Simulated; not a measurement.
# Hf2Sb3: one candidate of a structure search, part 3 of 3

Where does this trial cell of Hf2Sb3 go when cell and atoms are let free?

DFT PBE, scalar-relativistic, plane waves, PAW.

## 4. Full relaxation

The end of the coarse run is made exact in the group found at a tolerance of 0.06 Å and reduced to its primitive cell.

input.yaml reads:

```yaml
crystal:
  lattice:
    - [5.4243526853, 0.0, 0.0]
    - [0.0, 5.4243526853, 0.0]
    - [0.0, 0.0, 5.4243526853]
  atoms:
    - { symbol: Hf, position: [0.5, 0.5, 0.5] }
    - { symbol: Hf, position: [0.0, 0.0, 0.0] }
    - { symbol: Sb, position: [0.5, 0.0, 0.0] }
    - { symbol: Sb, position: [0.0, 0.5, 0.0] }
    - { symbol: Sb, position: [0.0, 0.0, 0.5] }
basis:
  ecutwfc: 420
kpoints:
  mp_grid: { grid: [8, 8, 8] }
hamiltonian:
  xc: pbe
scf:
  occupations: { method: gaussian, width: 0.1 }
output:
  forces: true
  stress: true
  eigenvalues: true
  write_density: true
  write_potential: true
  elf: true
  volumetric_format: npy
relax:
  adjacent_minimum: "off"
  f_tol: 0.01
  max_steps: 80
  cell: { stress_tol: 0.05 }
```

Command:

```console
$ dft run input.yaml --threads 1 --pin off --max-ram 2048MiB --backend cpu --events-out ev --progress --plain --runs-dir out
```

The log of the run:

```text
Warning: RAYON_NUM_THREADS=1 ignored (pool sized by the plan → 1); use --threads N
Engine: dft, aarch64-unknown-linux-gnu
Pseudopotentials: kind: paw
Pseudopotential: Hf, paw, valence charge 26, recommended cutoff 420 eV (normal), Hf.paw
Pseudopotential: Sb, paw, valence charge 15, recommended cutoff 420 eV (normal), Sb.paw
Functional definition: PBE
  parameter kappa = 0.804
  parameter beta = 0.06672455060314922
  exchange = pbe_x(kappa = kappa, mu = beta*pi^2/3)
  correlation = pbe_c(beta = beta)
Crystal: 5 atoms, lattice volume = 159.604 Å³
Basis set: ecut = 420 eV, 3119 PW (Γ), exchange–correlation on 80×80×80 points (8 copies of the dense FFT grid, shifted against one another)
Bands: 59, of which v1, the nominal top of the filled ones, is band 49 counted from 1 (48 counted from 0)
Symmetry: 48 space group operations
Space group: Pm-3m (ITA 221), of the structure as read, at distance tolerance 5.4e-5 Å
k-points: 35 of 512
Non-local potential: Hf, projectors of the file, l = 0: 3, l = 1: 2, l = 2: 2, l = 3: 3
Non-local potential: Sb, projectors of the file, l = 0: 2, l = 1: 2, l = 2: 2, l = 3: 2
PAW form: soft (Blöchl's): semilocal exchange-correlation on the pseudo side does not see the compensation charge
PAW one-centre angular grid: Hf, 590 points (default); XC on 64 Gauss nodes
PAW one-centre angular grid: Sb, 590 points (default); XC on 64 Gauss nodes
Initial density: superposition of atomic densities (neutral atoms: chi_scale 0, normalization atom), corrected by the library's trained network
Initial wavefunctions: pseudopotential atomic-orbital guess
Functional: x = pbe(κ = 0.804, μ = 0.2195149727645171), c = pbe(β = 0.06672455060314922)
SCF iter   1: F=—  HF=-50892.646851 eV  |F-HF|=—  |Δ(HF+E_count)|=         —  Δρ=5.36e-3  dr2=2.09e-1  ethr=1.77e-3  ⟨swp⟩=6.2  Hψ=7137  notcnv=0
preconditioner: auto → Kerker (q_TF=auto, 2.511 Å⁻¹)  [metal: Δε(μ)=0.009 eV  Ē_g=10.735 eV  σ=0.100 eV  W_gap=0.05  n_scr=32 (ndim 8)  ℏωp=21.0 eV  f_vac=0.004  D(μ)=5.17/eV (n_scr^D=32)]
SCF iter   2: F=—  HF=-50892.632621 eV  |F-HF|=—  |Δ(HF+E_count)|=   1.42e-2  Δρ=3.25e-3  dr2=7.66e-2  ethr=2.16e-4  ⟨swp⟩=1.1  Hψ=2384  notcnv=0
SCF iter   3: F=—  HF=-50892.627719 eV  |F-HF|=—  |Δ(HF+E_count)|=   4.90e-3  Δρ=9.06e-4  dr2=1.64e-3  ethr=7.90e-5  ⟨swp⟩=2.0  Hψ=2511  notcnv=0
SCF iter   4: F=—  HF=-50892.625027 eV  |F-HF|=—  |Δ(HF+E_count)|=   2.69e-3  Δρ=5.21e-4  dr2=1.01e-3  ethr=1.70e-6  ⟨swp⟩=3.0  Hψ=3924  notcnv=0
SCF iter   5: F=—  HF=-50892.625082 eV  |F-HF|=—  |Δ(HF+E_count)|=   5.45e-5  Δρ=2.61e-4  dr2=2.91e-4  ethr=1.04e-6  ⟨swp⟩=2.0  Hψ=3636  notcnv=0
SCF iter   6: F=—  HF=-50892.625050 eV  |F-HF|=—  |Δ(HF+E_count)|=   3.22e-5  Δρ=7.78e-5  dr2=1.64e-5  ethr=3.00e-7  ⟨swp⟩=2.0  Hψ=2456  notcnv=0
SCF iter   7: F=—  HF=-50892.625056 eV  |F-HF|=—  |Δ(HF+E_count)|=   6.36e-6  Δρ=3.84e-5  dr2=4.62e-6  ethr=1.69e-8  ⟨swp⟩=2.2  Hψ=3704  notcnv=0
SCF iter   8: F=—  HF=-50892.625057 eV  |F-HF|=—  |Δ(HF+E_count)|=   6.30e-7  Δρ=1.18e-5  dr2=2.95e-7  ethr=4.77e-9  ⟨swp⟩=2.0  Hψ=3652  notcnv=0
SCF iter   9: F=—  HF=-50892.625057 eV  |F-HF|=—  |Δ(HF+E_count)|=   8.79e-8  Δρ=4.70e-6  dr2=4.01e-8  ethr=1.03e-10  ⟨swp⟩=14.0  Hψ=16456  notcnv=0
SCF iter  10: F=-50892.625057 eV  HF=-50892.625057 eV  |F-HF|=8.61e-9  |Δ(HF+E_count)|=   5.25e-8  Δρ=2.46e-6  dr2=9.72e-9  ethr=4.14e-11  ⟨swp⟩=8.2  Hψ=12894  notcnv=0
SCF 1 converged in 10 iterations: F = -50892.625057 eV  dr2 = 9.72e-9
relax step   1: F+E_penalty+E_count = -50892.62505666 eV  Δ(F+E_penalty+E_count) = +0.000e0 eV  max|allowed force component| = 1.149e-28 eV/Å  Δτ_max = 0.0000 Å  P = -0.249 GPa  Ω = 159.604 Å³  (10 SCF iters, dr2 threshold 1.00e-7 eV, accepted)
Crystal: 5 atoms, lattice volume = 158.624 Å³
Basis set: ecut = 420 eV, 3071 PW (Γ), exchange–correlation on 80×80×80 points (8 copies of the dense FFT grid, shifted against one another)
Initial density: handed on by an earlier stage of this run
Initial wavefunctions: those handed on with the density
iter 1 solved again at ethr=1.98e-6 eV; its pass at ethr=3.10e-3 eV (dr2=1.92e-3 eV) is discarded
SCF iter   1: F=—  HF=-50892.626182 eV  |F-HF|=—  |Δ(HF+E_count)|=         —  Δρ=5.91e-4  dr2=2.12e-3  ethr=1.98e-6  ⟨swp⟩=2.0  Hψ=8417  notcnv=0
preconditioner: auto → Kerker (q_TF=auto, 2.514 Å⁻¹)  [metal: Δε(μ)=0.036 eV  Ē_g=10.727 eV  σ=0.100 eV  W_gap=0.20  n_scr=32 (ndim 8)  ℏωp=21.1 eV  f_vac=0.003  D(μ)=5.50/eV (n_scr^D=32)]
SCF iter   2: F=—  HF=-50892.625914 eV  |F-HF|=—  |Δ(HF+E_count)|=   2.68e-4  Δρ=3.48e-4  dr2=7.50e-4  ethr=1.98e-6  ⟨swp⟩=1.6  Hψ=2094  notcnv=0
SCF iter   3: F=—  HF=-50892.625793 eV  |F-HF|=—  |Δ(HF+E_count)|=   1.21e-4  Δρ=1.05e-4  dr2=2.67e-5  ethr=7.73e-7  ⟨swp⟩=2.0  Hψ=2689  notcnv=0
SCF iter   4: F=—  HF=-50892.625754 eV  |F-HF|=—  |Δ(HF+E_count)|=   3.95e-5  Δρ=3.11e-5  dr2=2.39e-6  ethr=2.75e-8  ⟨swp⟩=3.0  Hψ=3917  notcnv=0
SCF iter   5: F=—  HF=-50892.625755 eV  |F-HF|=—  |Δ(HF+E_count)|=   1.58e-6  Δρ=1.84e-5  dr2=6.31e-7  ethr=2.47e-9  ⟨swp⟩=2.0  Hψ=3729  notcnv=0
SCF iter   6: F=-50892.625755 eV  HF=-50892.625755 eV  |F-HF|=8.69e-8  |Δ(HF+E_count)|=   1.13e-7  Δρ=5.85e-6  dr2=1.15e-7  ethr=1.60e-10  ⟨swp⟩=7.7  Hψ=14347  notcnv=0
SCF 2 converged in 6 iterations: F = -50892.625755 eV  dr2 = 1.15e-7
relax step   2: F+E_penalty+E_count = -50892.62575528 eV  Δ(F+E_penalty+E_count) = -6.986e-4 eV  max|allowed force component| = 1.361e-28 eV/Å  Δτ_max = 0.0000 Å  P = +0.087 GPa  Ω = 158.624 Å³  energy of the carried Pulay correction = +1.961e-4 eV  (6 SCF iters, dr2 threshold 1.55e-7 eV, accepted)
Crystal: 5 atoms, lattice volume = 158.876 Å³
iter 1 solved again at ethr=1.28e-7 eV; its pass at ethr=3.10e-3 eV (dr2=1.24e-4 eV) is discarded
SCF iter   1: F=—  HF=-50892.625796 eV  |F-HF|=—  |Δ(HF+E_count)|=         —  Δρ=1.52e-4  dr2=1.38e-4  ethr=1.28e-7  ⟨swp⟩=2.0  Hψ=8417  notcnv=0
preconditioner: auto → Kerker (q_TF=auto, 2.513 Å⁻¹)  [metal: Δε(μ)=0.038 eV  Ē_g=10.715 eV  σ=0.100 eV  W_gap=0.20  n_scr=32 (ndim 8)  ℏωp=21.0 eV  f_vac=0.004  D(μ)=5.53/eV (n_scr^D=32)]
SCF iter   2: F=—  HF=-50892.625789 eV  |F-HF|=—  |Δ(HF+E_count)|=   7.52e-6  Δρ=8.92e-5  dr2=4.80e-5  ethr=1.28e-7  ⟨swp⟩=1.7  Hψ=2095  notcnv=0
SCF iter   3: F=—  HF=-50892.625781 eV  |F-HF|=—  |Δ(HF+E_count)|=   7.13e-6  Δρ=3.08e-5  dr2=2.23e-6  ethr=4.94e-8  ⟨swp⟩=2.0  Hψ=2688  notcnv=0
SCF iter   4: F=—  HF=-50892.625773 eV  |F-HF|=—  |Δ(HF+E_count)|=   8.96e-6  Δρ=7.13e-6  dr2=1.04e-7  ethr=2.30e-9  ⟨swp⟩=3.0  Hψ=3908  notcnv=0
SCF iter   5: F=—  HF=-50892.625773 eV  |F-HF|=—  |Δ(HF+E_count)|=   9.00e-8  Δρ=4.81e-6  dr2=3.45e-8  ethr=1.07e-10  ⟨swp⟩=2.0  Hψ=3730  notcnv=0
SCF iter   6: F=—  HF=-50892.625773 eV  |F-HF|=—  |Δ(HF+E_count)|=   1.05e-8  Δρ=1.91e-6  dr2=9.48e-9  ethr=1.94e-11  ⟨swp⟩=8.8  Hψ=12842  notcnv=0
SCF iter   7: F=-50892.625773 eV  HF=-50892.625773 eV  |F-HF|=0.00e0  |Δ(HF+E_count)|=   7.14e-9  Δρ=8.90e-7  dr2=2.77e-9  ethr=9.77e-12  ⟨swp⟩=7.0  Hψ=11524  notcnv=0
SCF 3 converged in 7 iterations: F = -50892.625773 eV  dr2 = 2.77e-9
relax step   3: F+E_penalty+E_count = -50892.62577258 eV  Δ(F+E_penalty+E_count) = -1.730e-5 eV  max|allowed force component| = 4.770e-29 eV/Å  Δτ_max = 0.0000 Å  P = -0.000 GPa  Ω = 158.876 Å³  energy of the carried Pulay correction = +1.456e-4 eV  (7 SCF iters, dr2 threshold 1.88e-8 eV, accepted)
Initial wavefunctions: pseudopotential atomic-orbital guess (no wavefunctions were taken with the density)
iter 1 solved again at ethr=4.86e-7 eV; its pass at ethr=3.10e-3 eV (dr2=4.71e-4 eV) is discarded
SCF iter   1: F=—  HF=-50892.625614 eV  |F-HF|=—  |Δ(HF+E_count)|=         —  Δρ=5.37e-6  dr2=1.45e-8  ethr=4.86e-7  ⟨swp⟩=3.1  Hψ=11702  notcnv=0
eigensolver tolerance schedule: the retry pair's looser diagonalisation over-reported the residual by 32515.44 of it (diagonalisation noise at an unbounded share of the residual, at the tolerance the schedule requests for it); recorded, not acted on — ethr = c·dr2/N_el stays at c = 1.0e-1
preconditioner: auto → Kerker (q_TF=auto, 2.513 Å⁻¹)  [metal: Δε(μ)=0.037 eV  Ē_g=10.718 eV  σ=0.100 eV  W_gap=0.20  n_scr=32 (ndim 8)  ℏωp=21.0 eV  f_vac=0.004  D(μ)=5.52/eV (n_scr^D=32)]
SCF iter   2: F=—  HF=-50892.625619 eV  |F-HF|=—  |Δ(HF+E_count)|=   4.40e-6  Δρ=2.82e-6  dr2=5.30e-9  ethr=1.49e-11  ⟨swp⟩=4.1  Hψ=5254  notcnv=0
SCF iter   3: F=—  HF=-50892.625619 eV  |F-HF|=—  |Δ(HF+E_count)|=   2.76e-9  Δρ=1.74e-6  dr2=4.04e-9  ethr=5.46e-12  ⟨swp⟩=3.0  Hψ=3973  notcnv=0
SCF iter   4: F=—  HF=-50892.625619 eV  |F-HF|=—  |Δ(HF+E_count)|=  7.28e-10  Δρ=8.12e-7  dr2=1.26e-9  ethr=4.17e-12  ⟨swp⟩=2.0  Hψ=3517  notcnv=0
SCF iter   5: F=—  HF=-50892.625619 eV  |F-HF|=—  |Δ(HF+E_count)|=  1.46e-10  Δρ=2.39e-7  dr2=1.65e-10  ethr=1.30e-12  ⟨swp⟩=2.0  Hψ=2955  notcnv=0
SCF iter   6: F=—  HF=-50892.625619 eV  |F-HF|=—  |Δ(HF+E_count)|=  7.28e-12  Δρ=1.89e-7  dr2=6.56e-11  ethr=1.00e-12  ⟨swp⟩=2.0  Hψ=3488  notcnv=0
SCF iter   7: F=-50892.625619 eV  HF=-50892.625619 eV  |F-HF|=2.91e-11  |Δ(HF+E_count)|=  3.64e-11  Δρ=7.67e-8  dr2=1.16e-11  ethr=1.00e-12  ⟨swp⟩=6.3  Hψ=9571  notcnv=0
SCF 4 converged in 7 iterations: F = -50892.625619 eV  dr2 = 1.16e-11
relax step   4: F+E_penalty+E_count = -50892.62561889 eV  Δ(F+E_penalty+E_count) = +1.537e-4 eV  max|allowed force component| = 1.279e-28 eV/Å  Δτ_max = 0.0000 Å  P = -0.000 GPa  Ω = 158.876 Å³  stress off target by 4.13e-5 GPa  SCF on the basis re-selected at this cell (its energy is not comparable with the rows above)  (7 SCF iters)
basis re-selected at this cell: Δ(F+E_penalty+E_count) = +1.537e-4 eV, ΔP = +0.000 GPa vs the last step (what re-selecting the basis moved, of the pressure what is left beyond the Pulay correction that the steps carried, after the strain that the cell walked since its last selection, with what the two solves' SCF thresholds leave and, on support functions, any second-order correction that the steps lacked; it is no measure of the basis error at this ecutwfc). This SCF's stress stands 4.13e-5 GPa from its target on what of the cell is left free (relax.cell.stress_tol is 5.00e-2 GPa) and its largest allowed force component is 1.28e-28 eV/Å (relax.f_tol is 1.00e-2 eV/Å): within both
SCF converged after 7 iterations
Free energy (F): -50892.625619 eV
Harris-Foulkes:  -50892.625619 eV  (|F-HF|=2.91e-11)
Internal energy: -50892.597995 eV  (E = F + TS)
E sigma→0 (E₀):  -50892.611807 eV
Entropy (-TS):   -0.027624 eV (-5.525 meV/atom)
Fermi energy:    10.811835 eV
--- Per-component energies (eV) ---
  E_band       = -909.247465
  E_kinetic    = 1461.661353
  E_local      = -18719.446145  (includes V_loc(G=0)·N_el)
  E_nonlocal   = -1402.070571
  E_hartree    = 8600.595738
  E_xc         = -1010.361260
  E_vxc        = -814.387390  (∫ρ·V_xc dr)
  E_paw        = -27580.548703  (= ΣΔE_a)
  E_vpaw       = 1363.803899  (= ΣTr[D̂ρ^β])
  E_aug_tail   = -0.000007  (compensation charges beyond the density's cutoff)
  E_ewald      = -12242.428399
  E_smearing   = -0.027624  (= −TS)
  E_closure    = 0.000000  (closes the sum)
  Σ components = -50892.625619   (vs F -50892.625619, Δ=0.00e0)
--- Forces (eV/Å), atoms counted from 1 ---
  atom   1  Hf     0.00000000     0.00000000     0.00000000
  atom   2  Hf    -0.00000000     0.00000000     0.00000000
  atom   3  Sb     0.00000000     0.00000000    -0.00000000
  atom   4  Sb    -0.00000000     0.00000000     0.00000000
  atom   5  Sb     0.00000000    -0.00000000     0.00000000
  max |Σ_I F_I| component: 4.12e-28 eV/Å
--- Stress (GPa, compression-positive) ---
       -0.000041       0.000000      -0.000000
        0.000000      -0.000041      -0.000000
       -0.000000      -0.000000      -0.000041
  P = ⅓ Tr σ = -0.0000 GPa (-0.000 kbar)
--- Band table (eV; the first three rows and the last of 35) ---
  k-point 0: bands = ["-53.5972", "-51.1421", "-22.0998", "-22.0998", "-22.0998", "-19.9307", "-19.9307", "-19.9307", "-17.9990", "-17.9990", "-17.9954", "-17.9954", "-17.9954", "-17.9854", "-17.9337", "-17.9292", "-17.9292", "-17.9152", "-17.9152", "-17.9152", "-17.8849", "-17.8849", "-17.8849", "-3.5768", "-3.5757", "-3.5757", "-3.5757", "-3.5740", "-3.5740", "-3.5740", "-1.1066", "-1.1023", "-1.1023", "-1.1023", "-1.1008", "-1.1008", "-1.1008", "0.0171", "2.2081", "2.2081", "7.6405", "7.6405", "7.6405", "9.4612", "10.5500", "10.5500", "10.5500", "10.7265", "10.7265", "10.7265", "10.7921", "10.7921", "11.9069", "11.9069", "11.9069", "11.9269", "11.9269", "11.9269", "14.3201"]
  k-point 1: bands = ["-53.5972", "-51.1421", "-22.0999", "-22.0998", "-22.0998", "-19.9457", "-19.9313", "-19.9313", "-17.9990", "-17.9985", "-17.9954", "-17.9953", "-17.9953", "-17.9859", "-17.9324", "-17.9292", "-17.9153", "-17.9137", "-17.9137", "-17.9125", "-17.8857", "-17.8857", "-17.8849", "-3.5768", "-3.5757", "-3.5757", "-3.5757", "-3.5740", "-3.5740", "-3.5740", "-1.1066", "-1.1034", "-1.1022", "-1.1022", "-1.1008", "-1.1006", "-1.1006", "0.0858", "2.1728", "2.2178", "7.4378", "7.6736", "7.6736", "9.7169", "9.9231", "9.9231", "10.0582", "10.5915", "10.8581", "11.3116", "11.3837", "11.3837", "11.5032", "11.5163", "11.5163", "11.8630", "12.4528", "12.4528", "14.3039"]
  k-point 2: bands = ["-53.5972", "-51.1420", "-22.1001", "-22.0999", "-22.0999", "-19.9808", "-19.9327", "-19.9327", "-17.9989", "-17.9973", "-17.9953", "-17.9953", "-17.9953", "-17.9871", "-17.9322", "-17.9292", "-17.9153", "-17.9095", "-17.9095", "-17.8879", "-17.8879", "-17.8849", "-17.8702", "-3.5768", "-3.5758", "-3.5757", "-3.5757", "-3.5741", "-3.5740", "-3.5740", "-1.1066", "-1.1058", "-1.1021", "-1.1021", "-1.1008", "-1.1000", "-1.1000", "0.2733", "2.0586", "2.2415", "7.1891", "7.7742", "7.7742", "9.3035", "9.3035", "9.4239", "9.4928", "10.7118", "11.0360", "11.2302", "11.2421", "11.2421", "11.6894", "12.0868", "12.0868", "12.1699", "13.0781", "13.0781", "14.2568"]
  k-point 34: bands = ["-53.5972", "-51.1415", "-22.1002", "-22.1002", "-22.1002", "-20.0353", "-20.0353", "-20.0353", "-18.0003", "-17.9951", "-17.9951", "-17.9951", "-17.9928", "-17.9928", "-17.9010", "-17.9010", "-17.9010", "-17.8961", "-17.8961", "-17.8961", "-17.8039", "-17.8039", "-17.8039", "-3.5768", "-3.5756", "-3.5756", "-3.5756", "-3.5741", "-3.5741", "-3.5741", "-1.1075", "-1.1075", "-1.1075", "-1.1066", "-1.0982", "-1.0982", "-1.0982", "2.0689", "2.0689", "2.0689", "5.2763", "6.8524", "6.8524", "6.8524", "8.3146", "8.3146", "9.0618", "11.4166", "11.4166", "11.4166", "11.4339", "11.4339", "12.7248", "12.7248", "12.7248", "13.3170", "13.3170", "13.3170", "17.1087"]
--- Relaxed structure (3 steps of the walk, 3 accepted, 1 SCFs on fresh bases) ---
  F+E_penalty+E_count = -50892.62561889 eV   max|allowed force component| = 1.279e-28 eV/Å   (the final SCF, on the basis selected at the relaxed cell)
  cell:  # Å, volume = 158.8757 Å³
    - [5.416089417571619, 5.537048590113304e-34, 6.419766481290786e-35]
    - [5.537048590113304e-34, 5.416089417571619, 0.0]
    - [3.209883240645393e-35, 0.0, 5.416089417571619]
  atoms:
    - { symbol: Hf, position: [0.49999999999999994, 0.49999999999999994, 0.49999999999999994] }
    - { symbol: Hf, position: [-3.236155491783785e-38, -6.93461900137567e-38, -1.3869238011954512e-37] }
    - { symbol: Sb, position: [0.49999999999999994, 2.5426936361080708e-37, 1.5068379244322276e-47] }
    - { symbol: Sb, position: [3.374847918834368e-37, 0.49999999999999994, 2.0451497757279212e-47] }
    - { symbol: Sb, position: [3.143693951953465e-37, -2.3115396689371549e-38, 0.49999999999999994] }
```

Wall time 2 min (1 thread of Arm Neoverse V1, shared host); peak memory 0.57 GiB.

Step by step:

```
step  E - E(step 1) (eV/cell)  largest force component (eV/Å)  pressure (GPa)  volume (Å³)
   1                   0.0000                          0.0000           -0.25       159.60
   2                  -0.0007                          0.0000            0.09       158.62
   3                  -0.0007                          0.0000            0.00       158.88
   4                  -0.0006                          0.0000            0.00       158.88
```

Step 1 is the start. Step 4 repeats the geometry before it on a plane-wave basis chosen anew for that cell, so its energy need not be comparable with the rows above.

|  | before | after | change |
| --- | --- | --- | --- |
| a (Å) | 5.424 | 5.416 | -0.2 % |
| b (Å) | 5.424 | 5.416 | -0.2 % |
| c (Å) | 5.424 | 5.416 | -0.2 % |
| volume (Å³/atom) | 31.92 | 31.78 | -0.5 % |
| shortest distance (Å) | 2.712 | 2.708 | -0.2 % |
| space group (0.01 Å) | Pm-3m | Pm-3m | same |

Forces and stress were held to the start's 48 operations: a distortion of lower symmetry was not tested.

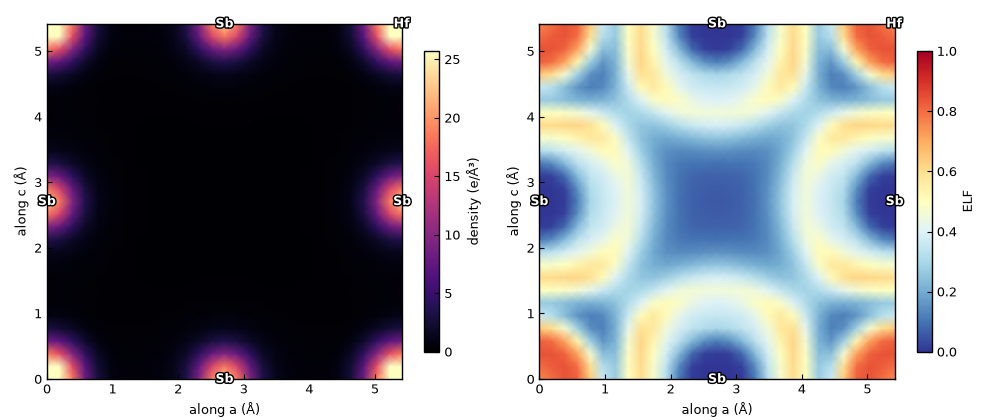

Density (left) and ELF (right) in a lattice plane of the grid's cell (edges 5.42 and 5.42 Å, at 0.000 of the third edge), which holds Hf and Sb. Only atoms in the plane are labelled; the density scale stops at 25.70 e/Å³. Both are smooth fields of the valence electrons: close to the nuclei they are not physical.

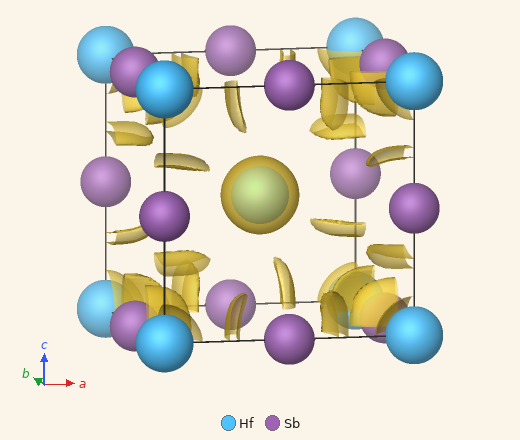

Surface of ELF = 0.56, drawn in one cell.

Outside the cores ELF peaks at 0.62 beside Sb, off the lines to its neighbours, 1.3 Å from Sb.

## 5. Changing settings: hubbard.sites [{species: Hf, l: d, u_eff: 2.0}], hubbard.double_counting fll

input.yaml reads:

```yaml
crystal:
  lattice:
    - [5.4160894176, 0.0, 0.0]
    - [0.0, 5.4160894176, 0.0]
    - [0.0, 0.0, 5.4160894176]
  atoms:
    - { symbol: Hf, position: [0.5, 0.5, 0.5] }
    - { symbol: Hf, position: [0.0, 0.0, 0.0] }
    - { symbol: Sb, position: [0.5, 0.0, 0.0] }
    - { symbol: Sb, position: [0.0, 0.5, 0.0] }
    - { symbol: Sb, position: [0.0, 0.0, 0.5] }
basis:
  ecutwfc: 420
kpoints:
  mp_grid: { grid: [8, 8, 8] }
hamiltonian:
  xc: pbe
  hubbard: { sites: [{ species: Hf, l: d, u_eff: 2.0 }], double_counting: fll }
scf:
  occupations: { method: gaussian, width: 0.1 }
output:
  forces: true
  eigenvalues: true
  stress: true
```

Command:

```console
$ dft run input.yaml --threads 1 --pin off --max-ram 2048MiB --backend cpu --events-out ev --progress --plain --runs-dir out
```

The log of the run, cut to the lines that bear on the results:

```text
Warning: RAYON_NUM_THREADS=1 ignored (pool sized by the plan → 1); use --threads N
Hf: projections on atomic orbitals take those of the free atom [Kr 4d10] 4f14 5s2 5p6 5d2 6s2, of charge +0.00 (hamiltonian.pseudopotentials.projection_atoms); the dataset's partial waves leave at most 4.9e-5 of an orbital's norm unspanned inside its sphere
[...]
  atom   2  Hf    -0.00000000     0.00000000    -0.00000000
  atom   3  Sb     0.00000000    -0.00000000     0.00000000
  atom   4  Sb     0.00000000    -0.00000000     0.00000000
  atom   5  Sb     0.00000000    -0.00000000    -0.00000000
[...]
--- Stress (GPa, compression-positive) ---
        1.430366       0.000000       0.000000
       -0.000000       1.430366       0.000000
        0.000000       0.000000       1.430366
  P = ⅓ Tr σ = 1.4304 GPa (14.304 kbar)
--- Band table (eV; the first three rows and the last of 35) ---
[...]
Occupation matrices written to <dir>
```

Wall time 34 s (1 thread of Arm Neoverse V1, shared host); peak memory 0.74 GiB.

| run | ending | energy change | pressure (GPa) | gap (eV) | force (eV/Å) | cycles | time |
| --- | --- | --- | --- | --- | --- | --- | --- |
| step 4 | converged | 0 | 0.0 | 0.00 | 0.00 | - | 2 min |
| variant | converged | +779.9 meV/atom (U changed: no physical gain or loss) | 1.4 | 0.00 | 0.00 | 12 | 34 s |

Changing the Hubbard U moves the energy by +779.9 meV/atom, and the pressure goes from 0.0 to 1.4 GPa. The U term adds an energy of its own, so the shift says nothing about which run is better.

## 6. What came out

The summary covers parts 1 to 3. Changes of volume or cell count from the first structure of part 1.

```
                              quantity                                                                      value
symmetry at the end (tolerance 0.05 Å)                                                space group Pm-3m (No. 221)
                     conventional cell  a = 5.416 Å, b = 5.416 Å, c = 5.416 Å, α = 90.00°, β = 90.00°, γ = 90.00°
                                volume                                                              31.78 Å³/atom
              energy over the elements                                                              +0.71 eV/atom
                       gap on the mesh                                                               none (metal)
```

**Reading.** The space group Pm-3m (No. 221) is kept, and the volume per atom grows by 27.9 % from the first guess. The formation energy is positive, so the separate elements lie lower. No finished test with a distortion of lower symmetry is shown, so the end may be a saddle point. The runs treat Hf, Sb without spin-orbit coupling.
